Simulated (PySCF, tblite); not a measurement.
# Si3H8O: deprotonation, part 2 of 4

tblite 0.8.0 and PySCF 2.14.0. Atoms count from 0. Earlier steps stand in the parts before.

### 7 Vibrational analysis with GFN2-xTB

The job: settings as JSON, then the geometry in Å.

```
{"job": {"kind": "ir", "xc": "GFN2-xTB", "basis": "xTB"}, "charge": -1, "multiplicity": 1}
Si     2.046529    -0.270350     0.513124
O      0.919322    -0.634647    -0.516446
Si    -0.531507    -0.018677    -1.164205
Si    -1.993088     0.271757     0.484378
H      3.082049    -1.305455     0.339487
H      1.575670    -0.278665     1.903740
H      2.656655     1.046426     0.256114
H     -0.103323     1.344187    -1.618050
H     -0.332636    -0.747512    -2.465770
H     -3.270295     0.584228    -0.263992
H     -2.398931    -1.100049     0.958459
```

The program printed:

```text
mode    cm-1     km/mol
  1      26.2      1.14
  2      67.5      1.26
  3     104.9      0.64
  4     157.2      5.44
  5     200.5      1.16
  6     423.1     41.22
  7     480.5     80.71
  8     577.9     28.76
  9     593.3     64.39
 10     605.1     33.54
 11     624.7     82.88
 12     643.0     91.81
 13     686.4     92.11
 14     800.4    378.13
 15     804.7    249.51
 16     831.3    306.70
 17     858.9    283.47
 18     924.4    376.98
 19     935.4    483.98
 20    1128.0    447.83
 21    1717.0    714.46
 22    1774.6    658.55
 23    1800.9    885.92
 24    1899.0    553.52
 25    2120.9    618.24
 26    2140.4    539.81
 27    2199.2    185.81
ZPE 150.284  H(298)-E 174.475  G(298)-E 64.736 kJ/mol  S 368.07 J/(mol K)
```

The strongest bands and the atoms that carry them (share of the mass-weighted mode):

```csv
cm⁻¹,km/mol,atoms
935,484.0,"H7 51 %, H8 41 %"
1128,447.8,"O1 70 %, Si0 27 %"
1717,714.5,"H9 85 %, H10 12 %"
1775,658.5,"H10 81 %, H9 12 %"
1801,885.9,"H8 58 %, H7 36 %"
1899,553.5,"H7 58 %, H8 38 %"
2121,618.2,"H4 56 %, H6 39 %"
2140,539.8,"H6 47 %, H4 35 %, H5 15 %"
```

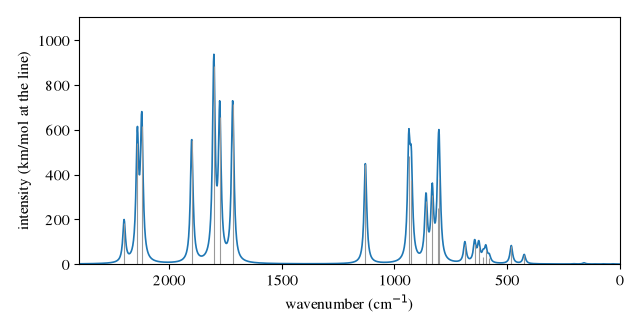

The infrared spectrum from these modes, unscaled. Lines are broadened to a width of 14 cm⁻¹ (Lorentzian).

### 8 Optimising the geometry at PBE0-D3(BJ)/def2-SVP

This step treats Si₃H₇O−, `[SiH2-][SiH2]O[SiH3]`.

The job, as its differences from that of step 7:

```diff
@@ -1,2 +1,2 @@
-{"job": {"kind": "ir", "xc": "GFN2-xTB", "basis": "xTB"}, "charge": -1, "multiplicity": 1}
+{"job": {"xc": "PBE0", "basis": "def2-SVP", "d3": "d3bj", "grid": 1, "kind": "geom"}, "charge": -1, "multiplicity": 1}
 Si     2.046529    -0.270350     0.513124
```

The program printed:

```text
step   0  E = -947.18925346  max force = 0.026182
step   1  E = -947.20176091  max force = 0.015253
step   2  E = -947.20581811  max force = 0.007080
step   3  E = -947.20675783  max force = 0.002890
step   4  E = -947.20698372  max force = 0.001492
step   5  E = -947.20717943  max force = 0.002358
step   6  E = -947.20740893  max force = 0.002374
step   7  E = -947.20768186  max force = 0.001904
step   8  E = -947.20801867  max force = 0.002165
step   9  E = -947.20813363  max force = 0.001382
step  10  E = -947.20816512  max force = 0.000448
step  11  E = -947.20817395  max force = 0.000339
optimisation converged
```

Wall time 38 s (1 thread of Arm Neoverse V2, shared host).

Relaxation path:

```csv
step,energy from step 0 (eV),largest force component (eV/Å)
0,0.0000,1.3463
1,-0.3403,0.7843
2,-0.4507,0.3641
3,-0.4763,0.1486
4,-0.4825,0.0767
5,-0.4878,0.1213
6,-0.4940,0.1221
7,-0.5015,0.0979
8,-0.5106,0.1113
9,-0.5138,0.0711
10,-0.5146,0.0230
11,-0.5149,0.0174
```

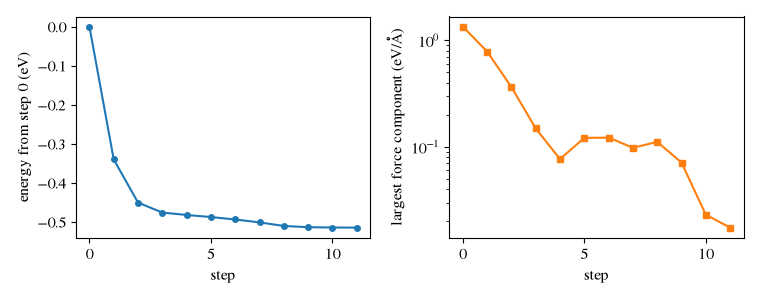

Energy and force, step by step.

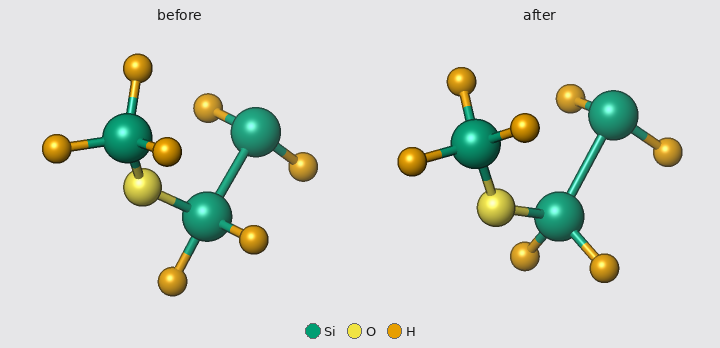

Before and after, at one scale.

Close pairs (by a distance rule), those that changed most:

```csv
bond,before (Å),after (Å),change (Å)
Si2–Si3,2.222,2.346,+0.124
Si0–O1,1.569,1.641,+0.071
Si3–H10,1.507,1.543,+0.036
Si3–H9,1.513,1.545,+0.033
Si0–H4,1.474,1.507,+0.032
Si0–H5,1.468,1.498,+0.030
Si0–H6,1.474,1.500,+0.026
O1–Si2,1.704,1.728,+0.023
```

The final coordinates are the input of the step that follows.

```csv
at the end point,value
point group (found at 0.08 Å tolerance),C1
"rotational constants (GHz, main isotopes)","5.101, 1.888, 1.443"
```

### 9 Single point (Si3H7O−, [SiH2-][SiH2]O[SiH3]): M06-2X/ma-def2-TZVP

Geometry: PBE0-D3(BJ)/def2-SVP.

The job: settings as JSON, then the geometry in Å.

```
{"job": {"kind": "sp", "xc": "M06-2X", "basis": "ma-def2-TZVP", "grid": 3}, "charge": -1, "multiplicity": 1}
Si     2.032304    -0.384639     0.377503
O      1.069774    -0.529542    -0.943078
Si    -0.574571    -0.057484    -1.182995
Si    -1.557922     0.666918     0.820050
H      3.323912    -1.096022     0.068096
H      1.482723    -1.029132     1.613115
H      2.410364     1.027845     0.711298
H     -0.486418     1.043517    -2.225466
H     -1.101555    -1.220402    -2.004198
H     -2.783418     1.178179     0.029305
H     -2.164576    -0.716290     1.137166
```

The program printed:

```text
coarse grid: 41720 points
cycle   1  E = -947.8688064931  dE = -1.489e-01  |g| = 6.723e-01  |ddm| = 2.305e+00
cycle   2  E = -947.7999901663  dE =  6.882e-02  |g| = 9.536e-01  |ddm| = 9.964e-01
cycle   3  E = -947.9618797446  dE = -1.619e-01  |g| = 6.215e-02  |ddm| = 4.966e-01
cycle   4  E = -947.9628522512  dE = -9.725e-04  |g| = 2.372e-02  |ddm| = 1.294e-01
cycle   5  E = -947.9630505580  dE = -1.983e-04  |g| = 4.863e-03  |ddm| = 4.475e-02
cycle   6  E = -947.9630573816  dE = -6.824e-06  |g| = 1.145e-03  |ddm| = 8.731e-03
final grid: 140280 points
cycle   7  E = -947.9623897931  dE = -1.365e-05  |g| = 2.122e-03  |ddm| = 1.613e-02
cycle   8  E = -947.9623904476  dE = -6.546e-07  |g| = 1.383e-03  |ddm| = 3.727e-03
cycle   9  E = -947.9623908560  dE = -4.084e-07  |g| = 4.826e-04  |ddm| = 1.670e-03
cycle  10  E = -947.9623909027  dE = -4.663e-08  |g| = 1.510e-04  |ddm| = 3.983e-04
cycle  11  E = -947.9623909095  dE = -6.862e-09  |g| = 4.673e-05  |ddm| = 2.705e-04
converged SCF energy = -947.9623909095
```

Wall time 20 s (1 thread of Arm Neoverse V2, shared host); peak memory 0.66 GiB.

### 10 Single point (Si3H8O): M06-2X/ma-def2-TZVP in diethylether

Geometry: PBE0-D3(BJ)/def2-SVP.

The job: settings as JSON, then the geometry in Å.

```
{"job": {"kind": "sp", "xc": "M06-2X", "basis": "ma-def2-TZVP", "grid": 3, "solvent": "diethylether"}, "charge": 0, "multiplicity": 1}
Si     2.136613    -0.272962     0.585112
O      1.054144    -0.442616    -0.658160
Si    -0.386969     0.098865    -1.288346
Si    -2.026782     0.153721     0.392425
H      3.093408    -1.413131     0.538257
H      1.415953    -0.276878     1.895781
H      2.883581     1.013731     0.450289
H     -0.210214     1.467431    -1.869814
H     -0.792118    -0.828872    -2.385014
H     -1.634414     1.115732     1.469238
H     -3.337323     0.588232    -0.184972
H     -2.190698    -1.201619     1.003206
```

The program printed:

```text
final grid: 150088 points
cycle   1  E = -948.5367498464  dE = -3.381e-05  |g| = 4.566e-03  |ddm| = 2.774e-02
cycle   2  E = -948.5367502003  dE = -3.539e-07  |g| = 5.199e-03  |ddm| = 7.719e-03
cycle   3  E = -948.5367547455  dE = -4.545e-06  |g| = 7.042e-04  |ddm| = 2.451e-03
cycle   4  E = -948.5367548430  dE = -9.750e-08  |g| = 1.114e-04  |ddm| = 5.545e-04
cycle   5  E = -948.5367548490  dE = -5.993e-09  |g| = 3.911e-05  |ddm| = 2.814e-04
converged SCF energy = -948.5367548490
```

It took 13 s on 1 thread of Arm Neoverse V2, shared host; peak memory 0.71 GiB.

### 11 Single point (Si3H7O−, [SiH2-][SiH2]O[SiH3]): M06-2X/ma-def2-TZVP in diethylether

Geometry: PBE0-D3(BJ)/def2-SVP.

The job: settings as JSON, then the geometry in Å.

```
{"job": {"kind": "sp", "xc": "M06-2X", "basis": "ma-def2-TZVP", "grid": 3, "solvent": "diethylether"}, "charge": -1, "multiplicity": 1}
Si     2.032304    -0.384639     0.377503
O      1.069774    -0.529542    -0.943078
Si    -0.574571    -0.057484    -1.182995
Si    -1.557922     0.666918     0.820050
H      3.323912    -1.096022     0.068096
H      1.482723    -1.029132     1.613115
H      2.410364     1.027845     0.711298
H     -0.486418     1.043517    -2.225466
H     -1.101555    -1.220402    -2.004198
H     -2.783418     1.178179     0.029305
H     -2.164576    -0.716290     1.137166
```

The program printed:

```text
final grid: 140280 points
cycle   1  E = -948.0191532604  dE = -8.690e-04  |g| = 1.103e-02  |ddm| = 2.018e-01
cycle   2  E = -948.0192014362  dE = -4.818e-05  |g| = 7.748e-03  |ddm| = 4.176e-02
cycle   3  E = -948.0192159609  dE = -1.452e-05  |g| = 2.635e-03  |ddm| = 1.047e-02
cycle   4  E = -948.0192175472  dE = -1.586e-06  |g| = 1.186e-03  |ddm| = 4.550e-03
cycle   5  E = -948.0192179886  dE = -4.413e-07  |g| = 1.980e-04  |ddm| = 2.277e-03
cycle   6  E = -948.0192180101  dE = -2.152e-08  |g| = 3.422e-05  |ddm| = 6.036e-04
cycle   7  E = -948.0192180116  dE = -1.480e-09  |g| = 9.855e-06  |ddm| = 2.132e-04
converged SCF energy = -948.0192180116
```

Wall time 15 s (1 thread of Arm Neoverse V2, shared host); peak memory 0.69 GiB.

### 12 Geometry optimisation with GFN2-xTB

This step treats Si3H7O−, `[SiH3]O[SiH-][SiH3]`.

The job: settings as JSON, then the geometry in Å.

```
{"job": {"kind": "relax", "xc": "GFN2-xTB", "basis": "xTB"}, "charge": -1, "multiplicity": 1}
Si     2.152900    -0.279100     0.579800
O      1.043400    -0.434000    -0.681200
Si    -0.369500     0.091300    -1.285200
Si    -2.029300     0.168300     0.371800
H      3.090200    -1.417000     0.549600
H      1.405000    -0.278600     1.887000
H      2.884000     1.019600     0.439300
H     -0.780700    -0.819900    -2.380000
H     -1.625400     1.108900     1.468000
H     -3.346700     0.585600    -0.179700
H     -2.197600    -1.205600     0.996300
```

The program printed:

```text
step      E/eV     max force
  0    -354.76594    5.303
  1    -355.30646    1.891
  2    -355.43970    1.269
  3    -355.58071    1.139
  4    -355.63652    0.912
  5    -355.70018    0.565
  6    -355.72429    0.488
  7    -355.74307    0.370
  8    -355.74948    0.277
  9    -355.75662    0.226
 10    -355.76183    0.321
 11    -355.76891    0.316
 12    -355.77508    0.255
 13    -355.78142    0.285
 14    -355.78763    0.222
 15    -355.79241    0.183
 16    -355.79507    0.141
 17    -355.79664    0.104
 18    -355.79806    0.111
 19    -355.80002    0.153
 20    -355.80248    0.191
 21    -355.80485    0.183
 22    -355.80646    0.122
 23    -355.80727    0.077
 24    -355.80782    0.073
 25    -355.80855    0.093
 26    -355.80951    0.119
 27    -355.81051    0.101
 28    -355.81121    0.061
 29    -355.81161    0.055
 30    -355.81193    0.070
 31    -355.81249    0.104
 32    -355.81345    0.124
 33    -355.81459    0.100
 34    -355.81530    0.057
 35    -355.81560    0.045
 36    -355.81583    0.044
 37    -355.81617    0.068
 38    -355.81681    0.094
 39    -355.81777    0.103
 40    -355.81887    0.107
 41    -355.81996    0.101
 42    -355.82088    0.081
 43    -355.82159    0.065
 44    -355.82221    0.064
 45    -355.82281    0.069
 46    -355.82329    0.075
 47    -355.82312    0.208
 48    -355.82422    0.058
 49    -355.82465    0.044
 50    -355.82522    0.039
 51    -355.82592    0.052
 52    -355.82622    0.058
 53    -355.82686    0.068
 54    -355.82744    0.072
 55    -355.82824    0.085
 56    -355.82917    0.117
 57    -355.83016    0.110
 58    -355.83099    0.065
 59    -355.83165    0.055
 60    -355.83209    0.120
 61    -355.83057    0.202
 62    -355.83282    0.107
 63    -355.83317    0.096
 64    -355.83458    0.042
 65    -355.83496    0.045
 66    -355.83551    0.054
 67    -355.83573    0.053
 68    -355.83604    0.054
 69    -355.83646    0.060
 70    -355.83704    0.072
 71    -355.83755    0.076
 72    -355.83808    0.075
 73    -355.83868    0.060
 74    -355.83938    0.071
 75    -355.84009    0.064
 76    -355.84066    0.058
 77    -355.84116    0.066
 78    -355.84184    0.070
 79    -355.84296    0.095
 80    -355.84442    0.098
 81    -355.84557    0.073
 82    -355.84622    0.054
 83    -355.84649    0.059
 84    -355.84679    0.053
 85    -355.84712    0.050
 86    -355.84833    0.061
 87    -355.84876    0.073
 88    -355.84957    0.055
 89    -355.84999    0.047
 90    -355.85023    0.023
 91    -355.85030    0.015
 92    -355.85033    0.015
 93    -355.85036    0.016
 94    -355.85039    0.013
 95    -355.85042    0.013
 96    -355.85048    0.017
 97    -355.85053    0.017
 98    -355.85056    0.012
 99    -355.85057    0.009
```

Step by step: (not every step is listed)

```csv
step,energy from step 0 (eV),largest force (eV/Å)
0,0.0000,5.3030
1,-0.5405,1.8912
2,-0.6738,1.2687
3,-0.8148,1.1387
4,-0.8706,0.9118
5,-0.9342,0.5646
6,-0.9583,0.4876
7,-0.9771,0.3696
8,-0.9835,0.2772
16,-1.0291,0.1406
24,-1.0419,0.0731
32,-1.0475,0.1236
40,-1.0529,0.1069
48,-1.0583,0.0577
56,-1.0632,0.1173
64,-1.0686,0.0416
72,-1.0721,0.0752
80,-1.0785,0.0983
88,-1.0836,0.0551
94,-1.0845,0.0127
95,-1.0845,0.0130
96,-1.0845,0.0174
97,-1.0846,0.0175
98,-1.0846,0.0122
99,-1.0846,0.0095
```

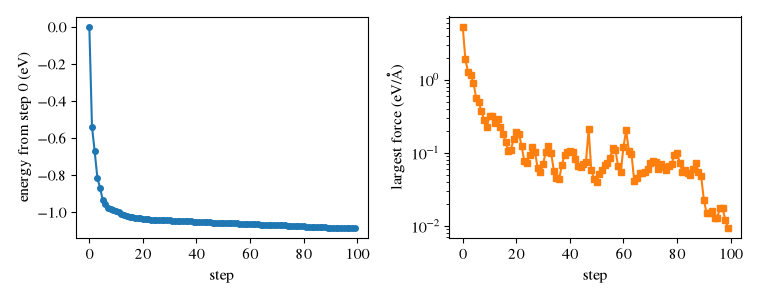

Energy and largest force along the relaxation.

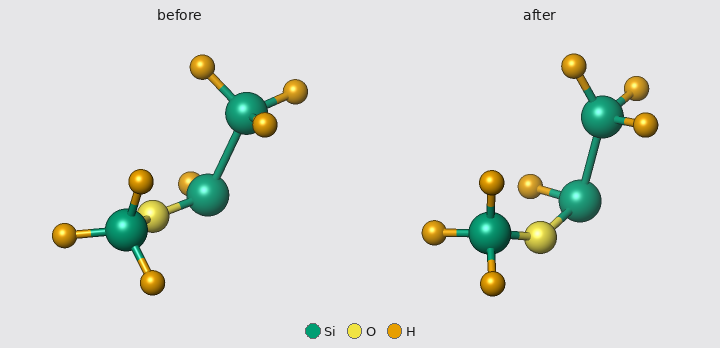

The geometry before (left) and after (right).

Distances of close pairs at the start and the end, largest changes first:

```csv
bond,before (Å),after (Å),change (Å)
O1–Si2,1.624,1.759,+0.135
Si0–O1,1.687,1.567,-0.120
Si2–Si3,2.347,2.246,-0.101
Si2–H7,1.483,1.523,+0.041
Si0–H5,1.506,1.475,-0.031
Si0–H6,1.497,1.476,-0.021
Si3–H10,1.519,1.499,-0.020
Si3–H9,1.488,1.497,+0.009
```

The end geometry stands in the next job.

### 13 Infrared spectrum with GFN2-xTB

The job: settings as JSON, then the geometry in Å.

```
{"job": {"kind": "ir", "xc": "GFN2-xTB", "basis": "xTB"}, "charge": -1, "multiplicity": 1}
Si     2.090070    -0.268960     0.472306
O      1.127022     0.420437    -0.554062
Si    -0.460046     0.349389    -1.308587
Si    -1.951632     0.065120     0.345721
H      2.643606    -1.546642    -0.022818
H      1.464369    -0.551202     1.778419
H      3.213964     0.664512     0.682267
H     -0.308311    -1.060842    -1.864068
H     -2.068503     1.329077     1.131373
H     -3.274574     0.032452    -0.353314
H     -2.249721    -0.893797     1.458651
```

The program printed:

```text
mode    cm-1     km/mol
  1      41.4      0.19
  2      62.9      0.57
  3      94.7      0.34
  4     133.3      4.09
  5     181.3      4.03
  6     389.2     80.74
  7     405.1     78.01
  8     449.2      5.59
  9     575.6     20.58
 10     605.3     18.12
 11     613.6    101.80
 12     639.9    189.55
 13     715.4    210.25
 14     815.0    165.26
 15     840.0    224.54
 16     857.6    511.36
 17     873.6    158.76
 18     899.8    702.91
 19     942.2    162.12
 20    1100.5    470.32
 21    1678.5    735.37
 22    1871.1    752.40
 23    1896.0    829.24
 24    1958.6    336.66
 25    2083.5    618.81
 26    2098.9    600.22
 27    2147.0    172.57
ZPE 149.349  H(298)-E 174.187  G(298)-E 63.357 kJ/mol  S 371.72 J/(mol K)
```

The strongest bands and the atoms that carry them (share of the mass-weighted mode):

```csv
cm⁻¹,km/mol,atoms
858,511.4,"H4 26 %, H6 26 %, H5 24 %"
900,702.9,"H9 36 %, H10 34 %, H8 14 %"
1100,470.3,"O1 67 %, Si0 31 %"
1678,735.4,H7 96 %
1871,752.4,"H10 62 %, H9 29 %"
1896,829.2,"H9 55 %, H8 30 %, H10 12 %"
2084,618.8,"H4 73 %, H5 13 %, H6 10 %"
2099,600.2,"H6 57 %, H5 39 %"
```

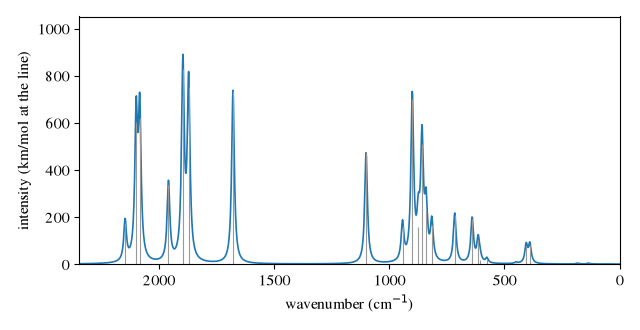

The infrared spectrum from these modes, unscaled. Lines are broadened to a width of 14 cm⁻¹ (Lorentzian).

(Continued in part 3 of 4.)
